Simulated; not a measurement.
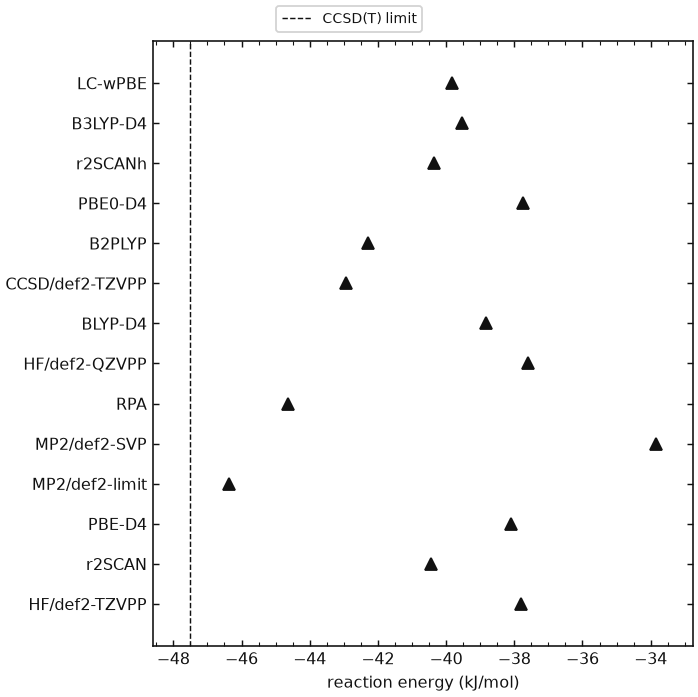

Electronic reaction energy of C₂H₈N₂Si (CN(C)[Si]N) [singlet] + GaH₂F ([F][GaH2]) → C₂H₆FNSi (CN(C)[Si]F) [singlet] + GaNH₄ ([NH2][GaH2]) (SMILES in brackets) at several levels (functionals in def2-TZVPP unless a basis is named), isolated molecules at PBE0-D4 triple-zeta geometries, minima by their frequencies, no zero-point or thermal terms. The line is frozen-core CCSD(T) at the basis limit (MP2 extrapolated from triple and quadruple zeta, plus CCSD(T) less MP2 in a smaller set). B2PLYP and RPA hold a correlation term that converges slowly with the basis, so part of the distance to the limit is basis error. No dispersion term is added to LC-wPBE, r2SCANh, B2PLYP and r2SCAN. The distance of CCSD/def2-TZVPP and MP2/def2-SVP to the limit includes basis error. The limit lies 4.8 kJ/mol from CCSD(T)/def2-TZVPP, so the line itself is uncertain by a part of that.

Q: Which level comes closest to the line (CCSD(T) limit), and which misses most?

A: Closest MP2/def2-limit (−46.4 kJ/mol), against −47.5 kJ/mol; farthest MP2/def2-SVP (−33.8 kJ/mol).

Q: What range do the values span, the line included?

A: From −47.5 kJ/mol (CCSD(T) limit) to −33.8 kJ/mol (MP2/def2-SVP).

Note: no scalar relativity up to krypton; outer-core shells are correlated without core-valence functions, which makes the correlated values less sure; one conformer of each flexible molecule.
